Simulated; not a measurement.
# Geometry relaxation of I (part 1 of 3)

I (R-3m, 2 atoms in the cell), computed with DFT, LDA, PAW with the program's default frozen-core files, scalar-relativistic, no spin polarisation.

The structure was built on a prototype by a generator; it need not be a known phase. Its volume is 0.73 times that of the source entry. It belongs to a series of runs on one base structure; here: A7 relaxed under pressure, PAW files. Figures and captions count atoms from 1; the log counts them from 0 in places.

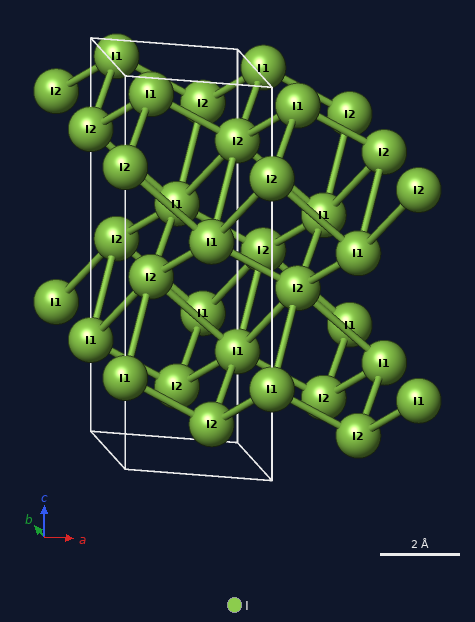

**Figure 1.** The starting structure (ball-and-stick view of the cell 3 times as large as that of the calculation, set on its symmetry axes, repeated 2 × 2 × 1, seen slightly off an axis; atoms are numbered from 1 in the order of the input). An atom can appear more than once, as a periodic image. Near neighbours in the periodic cell (some may lie outside the picture): I has 6 I at 2.62 to 3.06 Å.

## The input
```yaml
crystal:
  lattice:
    - [1.943164652, -1.1218866349, 3.4329242186]
    - [0.0, 2.2437732698, 3.4329242186]
    - [-1.943164652, -1.1218866349, 3.4329242186]
  atoms:
    - { symbol: I, position: [0.232, 0.232, 0.232] }
    - { symbol: I, position: [-0.232, -0.232, -0.232] }
kpoints:
  mp_grid: { grid: [12, 12, 12] }
scf:
  occupations: { method: fermi_dirac, width: 0.05 }
hamiltonian:
  xc: lda
  pseudopotentials: { kind: paw }
output:
  forces: true
  stress: true
  eigenvalues: true
  write_density: true
  write_potential: true
  elf: true
  volumetric_format: npy
relax:
  f_tol: 0.005
  max_steps: 40
  cell: { p_target: 35.0, stress_tol: 0.03 }
```

Machine: 1 thread of Arm Neoverse V2, 24 GiB of memory available, shared host.

Launch command:
```bash
dft run input.yaml --threads 1 --pin off --max-ram 3584MiB --backend cpu --events-out ev --progress --plain --runs-dir out
```

## Log
```
Engine: dft, aarch64-unknown-linux-gnu
Pseudopotentials: kind: paw
Pseudopotential: I, paw, valence charge 17, recommended cutoff 420 eV (normal), I.paw
Functional definition: SPW92
  exchange = slater_x
  correlation = pw_c
Crystal: 2 atoms, lattice volume = 44.903 Å³
Basis set: ecut = 420 eV, 893 PW (Γ)
Bands: 21, of which v1, the nominal top of the filled ones, is band 17 counted from 1 (16 counted from 0)
Symmetry: 12 space group operations
Space group: R-3m (ITA 166), of the structure as read, at distance tolerance 3.6e-5 Å
k-points: 189 of 1728
Non-local potential: I, projectors of the file, l = 0: 2, l = 1: 2, l = 2: 2, l = 3: 2
PAW form: soft (Blöchl's): semilocal exchange-correlation on the pseudo side does not see the compensation charge
PAW frozen core: I, regenerated for the run's functional, and the local potential with it (the file was generated under x = pbe(κ = 0.804, μ = 0.2195149727645171), c = pbe(β = 0.06672455060314922))
PAW one-centre angular grid: I, 590 points (default); XC on 64 Gauss nodes
Initial density: superposition of atomic densities (neutral atoms: chi_scale 0, normalization atom), corrected by the library's trained network
Initial wavefunctions: pseudopotential atomic-orbital guess
Functional: x = slater, c = lda
SCF iter   1: F=—  HF=-14707.018567 eV  |F-HF|=—  |Δ(HF+E_count)|=         —  Δρ=7.02e-3  dr2=1.93e-2  ethr=1.77e-3  ⟨swp⟩=6.9  Hψ=21772  notcnv=0
preconditioner: auto → Kerker (q_TF=auto, 2.605 Å⁻¹)  [metal: Δε(μ)=0.012 eV  Ē_g=12.146 eV  σ=0.050 eV  W_gap=0.06  n_scr=14 (ndim 8)  ℏωp=20.7 eV  f_vac=0.001  D(μ)=0.99/eV (n_scr^D=8)]
SCF iter   2: F=—  HF=-14707.014495 eV  |F-HF|=—  |Δ(HF+E_count)|=   4.07e-3  Δρ=4.06e-3  dr2=7.80e-3  ethr=5.68e-5  ⟨swp⟩=1.9  Hψ=6144  notcnv=0  defer=7
SCF iter   3: F=—  HF=-14707.011894 eV  |F-HF|=—  |Δ(HF+E_count)|=   2.60e-3  Δρ=5.71e-4  dr2=2.37e-4  ethr=2.29e-5  ⟨swp⟩=2.0  Hψ=5369  notcnv=0  defer=7
SCF iter   4: F=—  HF=-14707.011843 eV  |F-HF|=—  |Δ(HF+E_count)|=   5.03e-5  Δρ=1.88e-4  dr2=1.55e-5  ethr=6.97e-7  ⟨swp⟩=2.0  Hψ=5303  notcnv=0  defer=7
SCF iter   5: F=—  HF=-14707.011843 eV  |F-HF|=—  |Δ(HF+E_count)|=   2.55e-7  Δρ=4.64e-5  dr2=1.02e-6  ethr=4.56e-8  ⟨swp⟩=2.2  Hψ=7238  notcnv=0  defer=7
SCF iter   6: F=—  HF=-14707.011843 eV  |F-HF|=—  |Δ(HF+E_count)|=   1.39e-7  Δρ=1.20e-5  dr2=1.15e-7  ethr=2.94e-10  ⟨swp⟩=12.8  Hψ=30503  notcnv=0
SCF iter   7: F=-14707.011843 eV  HF=-14707.011843 eV  |F-HF|=5.06e-9  |Δ(HF+E_count)|=   2.61e-8  Δρ=4.67e-6  dr2=1.54e-8  ethr=2.94e-10  ⟨swp⟩=9.1  Hψ=22920  notcnv=0
SCF 1 converged in 7 iterations: F = -14707.011843 eV  dr2 = 1.54e-8
  greatest PAW one-centre occupation: 1.000 electrons in one spin orbital (limit 2), on the I atom at site 1 (counted from 0), in its partial waves of l = 2
relax step   1: F+E_penalty+E_count = -14707.01184298 eV  Δ(F+E_penalty+E_count) = +0.000e0 eV  max|allowed force component| = 4.743e0 eV/Å  Δτ_max = 0.0000 Å  P = +59.595 GPa  Ω = 44.903 Å³  (7 SCF iters, dr2 threshold 1.00e-7 eV, accepted)
Crystal: 2 atoms, lattice volume = 48.016 Å³
Basis set: ecut = 420 eV, 929 PW (Γ)
Initial density: handed on by an earlier stage of this run
Initial wavefunctions: those handed on with the density
iter 1 solved again at ethr=7.13e-5 eV; its pass at ethr=3.10e-3 eV (dr2=2.42e-2 eV) is discarded
SCF iter   1: F=—  HF=-14708.798991 eV  |F-HF|=—  |Δ(HF+E_count)|=         —  Δρ=9.01e-3  dr2=2.44e-2  ethr=7.13e-5  ⟨swp⟩=2.0  Hψ=27371  notcnv=0
preconditioner: auto → Kerker (q_TF=auto, 2.576 Å⁻¹)  [metal: Δε(μ)=0.006 eV  Ē_g=11.786 eV  σ=0.050 eV  W_gap=0.03  n_scr=14 (ndim 8)  ℏωp=20.1 eV  f_vac=0.001  D(μ)=1.43/eV (n_scr^D=14)]
SCF iter   2: F=—  HF=-14708.794107 eV  |F-HF|=—  |Δ(HF+E_count)|=   4.88e-3  Δρ=5.00e-3  dr2=9.53e-3  ethr=7.13e-5  ⟨swp⟩=1.1  Hψ=4002  notcnv=0
SCF iter   3: F=—  HF=-14708.791801 eV  |F-HF|=—  |Δ(HF+E_count)|=   2.31e-3  Δρ=7.96e-4  dr2=3.00e-4  ethr=2.80e-5  ⟨swp⟩=2.0  Hψ=5856  notcnv=0
SCF iter   4: F=—  HF=-14708.791738 eV  |F-HF|=—  |Δ(HF+E_count)|=   6.35e-5  Δρ=2.06e-4  dr2=2.78e-5  ethr=8.84e-7  ⟨swp⟩=2.4  Hψ=5818  notcnv=0
SCF iter   5: F=—  HF=-14708.791742 eV  |F-HF|=—  |Δ(HF+E_count)|=   3.99e-6  Δρ=1.06e-4  dr2=4.59e-6  ethr=8.17e-8  ⟨swp⟩=2.1  Hψ=7251  notcnv=0
SCF iter   6: F=—  HF=-14708.791742 eV  |F-HF|=—  |Δ(HF+E_count)|=   1.98e-7  Δρ=3.47e-5  dr2=2.64e-7  ethr=1.35e-8  ⟨swp⟩=2.0  Hψ=7191  notcnv=0
SCF iter   7: F=-14708.791742 eV  HF=-14708.791742 eV  |F-HF|=2.68e-9  |Δ(HF+E_count)|=   4.37e-8  Δρ=5.24e-6  dr2=1.64e-8  ethr=5.88e-10  ⟨swp⟩=9.9  Hψ=28998  notcnv=0
SCF 2 converged in 7 iterations: F = -14708.791742 eV  dr2 = 1.64e-8
[... from here on the iterations of each SCF are left out, up to the last one ...]
relax step   2: F+E_penalty+E_count = -14708.79174178 eV  Δ(F+E_penalty+E_count) = -1.780e0 eV  max|allowed force component| = 1.389e-1 eV/Å  Δτ_max = 0.1911 Å  P = +43.905 GPa  Ω = 48.016 Å³  energy of the carried Pulay correction = -1.167e-3 eV  (7 SCF iters, dr2 threshold 2.00e-7 eV, accepted)
Crystal: 2 atoms, lattice volume = 50.067 Å³
Basis set: ecut = 420 eV, 991 PW (Γ)
preconditioner: auto → Kerker (q_TF=auto, 2.558 Å⁻¹)  [metal: Δε(μ)=0.011 eV  Ē_g=11.623 eV  σ=0.050 eV  W_gap=0.05  n_scr=14 (ndim 8)  ℏωp=19.6 eV  f_vac=0.008  D(μ)=1.46/eV (n_scr^D=14)]
SCF 3 converged in 5 iterations: F = -14709.374247 eV  dr2 = 1.82e-7
relax step   3: F+E_penalty+E_count = -14709.37424746 eV  Δ(F+E_penalty+E_count) = -5.825e-1 eV  max|allowed force component| = 3.985e-1 eV/Å  Δτ_max = 0.0083 Å  P = +35.389 GPa  Ω = 50.067 Å³  energy of the carried Pulay correction = -1.869e-3 eV  (5 SCF iters, dr2 threshold 2.00e-7 eV, accepted)
Crystal: 2 atoms, lattice volume = 50.753 Å³
preconditioner: auto → Kerker (q_TF=auto, 2.552 Å⁻¹)  [metal: Δε(μ)=0.009 eV  Ē_g=11.602 eV  σ=0.050 eV  W_gap=0.04  n_scr=14 (ndim 8)  ℏωp=19.5 eV  f_vac=0.007  D(μ)=1.31/eV (n_scr^D=14)]
SCF 4 converged in 5 iterations: F = -14709.661377 eV  dr2 = 1.56e-7
relax step   4: F+E_penalty+E_count = -14709.66137750 eV  Δ(F+E_penalty+E_count) = -2.871e-1 eV  max|allowed force component| = 1.432e-1 eV/Å  Δτ_max = 0.0096 Å  P = +31.203 GPa  Ω = 50.753 Å³  energy of the carried Pulay correction = -2.094e-3 eV  (5 SCF iters, dr2 threshold 2.00e-7 eV, accepted)
Crystal: 2 atoms, lattice volume = 50.518 Å³
Basis set: ecut = 420 eV, 985 PW (Γ)
preconditioner: auto → Kerker (q_TF=auto, 2.554 Å⁻¹)  [metal: Δε(μ)=0.011 eV  Ē_g=11.647 eV  σ=0.050 eV  W_gap=0.05  n_scr=14 (ndim 8)  ℏωp=19.5 eV  f_vac=0.001  D(μ)=1.14/eV (n_scr^D=8)]
SCF 5 converged in 5 iterations: F = -14709.816764 eV  dr2 = 1.35e-7
relax step   5: F+E_penalty+E_count = -14709.81676377 eV  Δ(F+E_penalty+E_count) = -1.554e-1 eV  max|allowed force component| = 2.888e-1 eV/Å  Δτ_max = 0.0033 Å  P = +28.936 GPa  Ω = 50.518 Å³  energy of the carried Pulay correction = -2.018e-3 eV  (5 SCF iters, dr2 threshold 2.00e-7 eV, accepted)
Crystal: 2 atoms, lattice volume = 49.738 Å³
Basis set: ecut = 420 eV, 955 PW (Γ)
preconditioner: auto → Kerker (q_TF=auto, 2.561 Å⁻¹)  [metal: Δε(μ)=0.006 eV  Ē_g=11.715 eV  σ=0.050 eV  W_gap=0.03  n_scr=14 (ndim 8)  ℏωp=19.7 eV  f_vac=0.000  D(μ)=1.23/eV (n_scr^D=8)]
SCF 6 converged in 5 iterations: F = -14709.898063 eV  dr2 = 6.25e-8
relax step   6: F+E_penalty+E_count = -14709.89806294 eV  Δ(F+E_penalty+E_count) = -8.130e-2 eV  max|allowed force component| = 2.396e-1 eV/Å  Δτ_max = 0.0017 Å  P = +27.268 GPa  Ω = 49.738 Å³  energy of the carried Pulay correction = -1.760e-3 eV  (5 SCF iters, dr2 threshold 2.00e-7 eV, accepted)
Crystal: 2 atoms, lattice volume = 48.639 Å³
Basis set: ecut = 420 eV, 921 PW (Γ)
preconditioner: auto → Kerker (q_TF=auto, 2.570 Å⁻¹)  [metal: Δε(μ)=0.011 eV  Ē_g=11.801 eV  σ=0.050 eV  W_gap=0.06  n_scr=14 (ndim 8)  ℏωp=19.9 eV  f_vac=0.000  D(μ)=1.19/eV (n_scr^D=8)]
SCF 7 converged in 5 iterations: F = -14709.916521 eV  dr2 = 6.20e-8
relax step   7: F+E_penalty+E_count = -14709.91652124 eV  Δ(F+E_penalty+E_count) = -1.846e-2 eV  max|allowed force component| = 3.209e-1 eV/Å  Δτ_max = 0.0017 Å  P = +25.502 GPa  Ω = 48.639 Å³  energy of the carried Pulay correction = -1.386e-3 eV  (5 SCF iters, dr2 threshold 2.00e-7 eV, accepted)
Crystal: 2 atoms, lattice volume = 45.101 Å³
Basis set: ecut = 420 eV, 867 PW (Γ)
preconditioner: auto → Kerker (q_TF=auto, 2.603 Å⁻¹)  [metal: Δε(μ)=0.039 eV  Ē_g=12.104 eV  σ=0.050 eV  W_gap=0.19  n_scr=14 (ndim 8)  ℏωp=20.7 eV  f_vac=0.000  D(μ)=1.22/eV (n_scr^D=8)]
SCF 8 converged in 5 iterations: F = -14709.513443 eV  dr2 = 1.56e-7
relax step   8: F+E_penalty+E_count = -14709.51344313 eV  Δ(F+E_penalty+E_count) = +4.031e-1 eV  max|allowed force component| = 1.615e-1 eV/Å  Δτ_max = 0.0112 Å  P = +30.422 GPa  Ω = 45.101 Å³  energy of the carried Pulay correction = -7.842e-5 eV  (5 SCF iters, dr2 threshold 2.00e-7 eV, accepted)
Crystal: 2 atoms, lattice volume = 43.097 Å³
Basis set: ecut = 420 eV, 855 PW (Γ)
preconditioner: auto → Kerker (q_TF=auto, 2.623 Å⁻¹)  [metal: Δε(μ)=0.033 eV  Ē_g=12.249 eV  σ=0.050 eV  W_gap=0.17  n_scr=14 (ndim 8)  ℏωp=21.2 eV  f_vac=0.000  D(μ)=0.86/eV (n_scr^D=2)]
SCF 9 converged in 5 iterations: F = -14709.218081 eV  dr2 = 3.10e-8
relax step   9: F+E_penalty+E_count = -14709.21808088 eV  Δ(F+E_penalty+E_count) = +2.954e-1 eV  max|allowed force component| = 8.328e-2 eV/Å  Δτ_max = 0.0016 Å  P = +30.760 GPa  Ω = 43.097 Å³  energy of the carried Pulay correction = +7.407e-4 eV  (5 SCF iters, dr2 threshold 2.00e-7 eV, accepted)
Crystal: 2 atoms, lattice volume = 41.331 Å³
Basis set: ecut = 420 eV, 843 PW (Γ)
preconditioner: auto → Kerker (q_TF=auto, 2.641 Å⁻¹)  [metal: Δε(μ)=0.015 eV  Ē_g=12.446 eV  σ=0.050 eV  W_gap=0.08  n_scr=14 (ndim 8)  ℏωp=21.6 eV  f_vac=0.000  D(μ)=0.77/eV (n_scr^D=2)]
SCF 10 converged in 5 iterations: F = -14708.830317 eV  dr2 = 5.71e-8
relax step  10: F+E_penalty+E_count = -14708.83031731 eV  Δ(F+E_penalty+E_count) = +3.878e-1 eV  max|allowed force component| = 2.958e-1 eV/Å  Δτ_max = 0.0079 Å  P = +39.625 GPa  Ω = 41.331 Å³  energy of the carried Pulay correction = +1.517e-3 eV  (5 SCF iters, dr2 threshold 2.00e-7 eV, rejected (line search))
Crystal: 2 atoms, lattice volume = 42.230 Å³
preconditioner: auto → Kerker (q_TF=auto, 2.631 Å⁻¹)  [metal: Δε(μ)=0.013 eV  Ē_g=12.341 eV  σ=0.050 eV  W_gap=0.06  n_scr=14 (ndim 8)  ℏωp=21.4 eV  f_vac=0.000  D(μ)=0.81/eV (n_scr^D=2)]
SCF 11 converged in 8 iterations: F = -14709.040220 eV  dr2 = 5.13e-12
relax step  11: F+E_penalty+E_count = -14709.04022017 eV  Δ(F+E_penalty+E_count) = +1.779e-1 eV  max|allowed force component| = 3.172e-4 eV/Å  Δτ_max = 0.0019 Å  P = +35.011 GPa  Ω = 42.230 Å³  energy of the carried Pulay correction = +1.115e-3 eV  (8 SCF iters, accepted)
Crystal: 2 atoms, lattice volume = 42.209 Å³
preconditioner: auto → Kerker (q_TF=auto, 2.632 Å⁻¹)  [metal: Δε(μ)=0.018 eV  Ē_g=12.347 eV  σ=0.050 eV  W_gap=0.09  n_scr=14 (ndim 8)  ℏωp=21.4 eV  f_vac=0.000  D(μ)=0.81/eV (n_scr^D=2)]
SCF 12 converged in 2 iterations: F = -14709.035645 eV  dr2 = 8.15e-8
relax step  12: F+E_penalty+E_count = -14709.03564496 eV  Δ(F+E_penalty+E_count) = +4.575e-3 eV  max|allowed force component| = 1.640e-4 eV/Å  Δτ_max = 0.0000 Å  P = +35.001 GPa  Ω = 42.209 Å³  energy of the carried Pulay correction = +1.125e-3 eV  (2 SCF iters, dr2 threshold 1.42e-7 eV, accepted)
Initial wavefunctions: pseudopotential atomic-orbital guess (no wavefunctions were taken with the density)
preconditioner: auto → Kerker (q_TF=auto, 2.632 Å⁻¹)  [metal: Δε(μ)=0.023 eV  Ē_g=12.345 eV  σ=0.050 eV  W_gap=0.11  n_scr=14 (ndim 8)  ℏωp=21.4 eV  f_vac=0.000  D(μ)=0.81/eV (n_scr^D=2)]
SCF 13 converged in 7 iterations: F = -14709.269722 eV  dr2 = 3.64e-12
relax step  13: F+E_penalty+E_count = -14709.26972245 eV  Δ(F+E_penalty+E_count) = -2.341e-1 eV  max|allowed force component| = 1.627e-4 eV/Å  Δτ_max = 0.0000 Å  P = +41.511 GPa  Ω = 42.209 Å³  stress off target by 1.85e1 GPa  SCF on the basis re-selected at this cell (its energy is not comparable with the rows above)  (7 SCF iters)
basis re-selected at this cell: Δ(F+E_penalty+E_count) = -2.341e-1 eV, ΔP = +6.510 GPa vs the last step (what re-selecting the basis moved, of the pressure what is left beyond the Pulay correction that the steps carried, after the strain that the cell walked since its last selection, with what the two solves' SCF thresholds leave and, on support functions, any second-order correction that the steps lacked; it is no measure of the basis error at this ecutwfc). The dense FFT grid was sized anew with the basis: this SCF ran on 36×36×36 points, the steps before it on 30×30×30, so part of this shift can come from that change (see relax.cell in the input reference). This SCF's stress stands 1.85e1 GPa from its target on what of the cell is left free (relax.cell.stress_tol is 3.00e-2 GPa) and its largest allowed force component is 1.63e-4 eV/Å (relax.f_tol is 5.00e-3 eV/Å): not within both, so this SCF does not close the relaxation
Crystal: 2 atoms, lattice volume = 42.576 Å³
Basis set: ecut = 420 eV, 861 PW (Γ)
preconditioner: auto → Kerker (q_TF=auto, 2.628 Å⁻¹)  [metal: Δε(μ)=0.018 eV  Ē_g=12.254 eV  σ=0.050 eV  W_gap=0.09  n_scr=14 (ndim 8)  ℏωp=21.3 eV  f_vac=0.000  D(μ)=0.94/eV (n_scr^D=2)]
SCF 14 converged in 5 iterations: F = -14709.451347 eV  dr2 = 1.22e-8
relax step  14: F+E_penalty+E_count = -14709.45134715 eV  Δ(F+E_penalty+E_count) = -1.816e-1 eV  max|allowed force component| = 2.324e-5 eV/Å  Δτ_max = 0.0000 Å  P = +38.305 GPa  Ω = 42.576 Å³  energy of the carried Pulay correction = -1.879e-4 eV  (5 SCF iters, dr2 threshold 2.00e-7 eV, accepted)
Crystal: 2 atoms, lattice volume = 42.690 Å³
Basis set: ecut = 420 eV, 833 PW (Γ)
preconditioner: auto → Kerker (q_TF=auto, 2.627 Å⁻¹)  [metal: Δε(μ)=0.015 eV  Ē_g=12.200 eV  σ=0.050 eV  W_gap=0.08  n_scr=16 (ndim 8)  ℏωp=21.3 eV  f_vac=0.000  D(μ)=1.50/eV (n_scr^D=14)]
SCF 15 converged in 5 iterations: F = -14709.543428 eV  dr2 = 1.79e-8
relax step  15: F+E_penalty+E_count = -14709.54342834 eV  Δ(F+E_penalty+E_count) = -9.208e-2 eV  max|allowed force component| = 2.558e-5 eV/Å  Δτ_max = 0.0000 Å  P = +36.400 GPa  Ω = 42.690 Å³  energy of the carried Pulay correction = -2.892e-4 eV  (5 SCF iters, dr2 threshold 2.00e-7 eV, accepted)
Crystal: 2 atoms, lattice volume = 42.853 Å³
Basis set: ecut = 420 eV, 821 PW (Γ)
preconditioner: auto → Kerker (q_TF=auto, 2.625 Å⁻¹)  [metal: Δε(μ)=0.017 eV  Ē_g=12.176 eV  σ=0.050 eV  W_gap=0.09  n_scr=16 (ndim 8)  ℏωp=21.2 eV  f_vac=0.000  D(μ)=1.61/eV (n_scr^D=16)]
SCF 16 converged in 5 iterations: F = -14709.598421 eV  dr2 = 4.36e-9
relax step  16: F+E_penalty+E_count = -14709.59842136 eV  Δ(F+E_penalty+E_count) = -5.499e-2 eV  max|allowed force component| = 1.243e-5 eV/Å  Δτ_max = 0.0000 Å  P = +35.321 GPa  Ω = 42.853 Å³  energy of the carried Pulay correction = -3.898e-4 eV  (5 SCF iters, dr2 threshold 2.00e-7 eV, accepted)
Crystal: 2 atoms, lattice volume = 42.918 Å³
preconditioner: auto → Kerker (q_TF=auto, 2.624 Å⁻¹)  [metal: Δε(μ)=0.006 eV  Ē_g=12.171 eV  σ=0.050 eV  W_gap=0.03  n_scr=16 (ndim 8)  ℏωp=21.2 eV  f_vac=0.000  D(μ)=1.66/eV (n_scr^D=16)]
SCF 17 converged in 5 iterations: F = -14709.613724 eV  dr2 = 1.83e-9
relax step  17: F+E_penalty+E_count = -14709.61372372 eV  Δ(F+E_penalty+E_count) = -1.530e-2 eV  max|allowed force component| = 8.015e-6 eV/Å  Δτ_max = 0.0000 Å  P = +34.989 GPa  Ω = 42.918 Å³  energy of the carried Pulay correction = -4.446e-4 eV  (5 SCF iters, dr2 threshold 2.00e-7 eV, accepted)
Crystal: 2 atoms, lattice volume = 42.917 Å³
preconditioner: auto → Kerker (q_TF=auto, 2.624 Å⁻¹)  [metal: Δε(μ)=0.012 eV  Ē_g=12.165 eV  σ=0.050 eV  W_gap=0.06  n_scr=16 (ndim 8)  ℏωp=21.2 eV  f_vac=0.000  D(μ)=1.70/eV (n_scr^D=16)]
SCF 18 converged in 3 iterations: F = -14709.614356 eV  dr2 = 6.07e-8
relax step  18: F+E_penalty+E_count = -14709.61435594 eV  Δ(F+E_penalty+E_count) = -6.322e-4 eV  max|allowed force component| = 2.800e-7 eV/Å  Δτ_max = 0.0000 Å  P = +34.986 GPa  Ω = 42.917 Å³  energy of the carried Pulay correction = -4.358e-4 eV  (3 SCF iters, dr2 threshold 2.00e-7 eV, accepted)
Crystal: 2 atoms, lattice volume = 42.915 Å³
preconditioner: auto → Kerker (q_TF=auto, 2.624 Å⁻¹)  [metal: Δε(μ)=0.020 eV  Ē_g=12.163 eV  σ=0.050 eV  W_gap=0.10  n_scr=16 (ndim 8)  ℏωp=21.2 eV  f_vac=0.000  D(μ)=1.68/eV (n_scr^D=16)]
SCF 19 converged in 3 iterations: F = -14709.614030 eV  dr2 = 2.17e-8
relax step  19: F+E_penalty+E_count = -14709.61403039 eV  Δ(F+E_penalty+E_count) = +3.255e-4 eV  max|allowed force component| = 1.860e-5 eV/Å  Δτ_max = 0.0000 Å  P = +34.999 GPa  Ω = 42.915 Å³  energy of the carried Pulay correction = -4.303e-4 eV  (3 SCF iters, dr2 threshold 1.66e-7 eV, accepted)
SCF 20 converged in 5 iterations: F = -14709.614269 eV  dr2 = 5.70e-12
relax step  20: F+E_penalty+E_count = -14709.61426853 eV  Δ(F+E_penalty+E_count) = -2.381e-4 eV  max|allowed force component| = 1.859e-5 eV/Å  Δτ_max = 0.0000 Å  P = +34.998 GPa  Ω = 42.915 Å³  stress off target by 3.75e-2 GPa  SCF on the basis re-selected at this cell (its energy is not comparable with the rows above)  (5 SCF iters)
basis re-selected at this cell: Δ(F+E_penalty+E_count) = -2.381e-4 eV, ΔP = -0.001 GPa vs the last step (what re-selecting the basis moved, of the pressure what is left beyond the Pulay correction that the steps carried, after the strain that the cell walked since its last selection, with what the two solves' SCF thresholds leave and, on support functions, any second-order correction that the steps lacked; it is no measure of the basis error at this ecutwfc). The dense FFT grid was sized anew with the basis: this SCF ran on 40×40×40 points, the steps before it on 36×36×36, so part of this shift can come from that change (see relax.cell in the input reference). This SCF's stress stands 3.75e-2 GPa from its target on what of the cell is left free (relax.cell.stress_tol is 3.00e-2 GPa) and its largest allowed force component is 1.86e-5 eV/Å (relax.f_tol is 5.00e-3 eV/Å): not within both, so this SCF does not close the relaxation
Crystal: 2 atoms, lattice volume = 42.914 Å³
SCF 21 converged in 3 iterations: F = -14709.614130 eV  dr2 = 3.80e-10
relax step  21: F+E_penalty+E_count = -14709.61413023 eV  Δ(F+E_penalty+E_count) = +1.383e-4 eV  max|allowed force component| = 2.261e-8 eV/Å  Δτ_max = 0.0000 Å  P = +35.000 GPa  Ω = 42.914 Å³  energy of the carried Pulay correction = +2.620e-7 eV  (3 SCF iters, dr2 threshold 3.52e-9 eV, accepted)
iter 1 solved again at ethr=6.66e-8 eV; its pass at ethr=3.10e-3 eV (dr2=2.26e-5 eV) is discarded
SCF iter   1: F=—  HF=-14709.614130 eV  |F-HF|=—  |Δ(HF+E_count)|=         —  Δρ=1.39e-6  dr2=4.21e-10  ethr=6.66e-8  ⟨swp⟩=2.5  Hψ=29642  notcnv=0
eigensolver tolerance schedule: the retry pair's looser diagonalisation over-reported the residual by 53712.33 of it (diagonalisation noise at an unbounded share of the residual, at the tolerance the schedule requests for it); recorded, not acted on — ethr = c·dr2/N_el stays at c = 1.0e-1
SCF iter   2: F=—  HF=-14709.614130 eV  |F-HF|=—  |Δ(HF+E_count)|=   5.80e-9  Δρ=8.33e-7  dr2=1.57e-10  ethr=1.24e-12  ⟨swp⟩=3.3  Hψ=8582  notcnv=0
SCF iter   3: F=-14709.614130 eV  HF=-14709.614130 eV  |F-HF|=0.00e0  |Δ(HF+E_count)|=  8.00e-11  Δρ=1.43e-7  dr2=5.42e-12  ethr=1.00e-12  ⟨swp⟩=5.9  Hψ=21151  notcnv=0
SCF 22 converged in 3 iterations: F = -14709.614130 eV  dr2 = 5.42e-12
relax step  22: F+E_penalty+E_count = -14709.61412986 eV  Δ(F+E_penalty+E_count) = +3.678e-7 eV  max|allowed force component| = 2.059e-8 eV/Å  Δτ_max = 0.0000 Å  P = +35.000 GPa  Ω = 42.914 Å³  stress off target by 1.85e-3 GPa  SCF on the basis re-selected at this cell (its energy is not comparable with the rows above)  (3 SCF iters)
```

Time and hardware: the run behind this (2 atoms in its input) took 3 min on one thread of Arm Neoverse V2. The machine was shared, so the time is rough. The program was a development build.
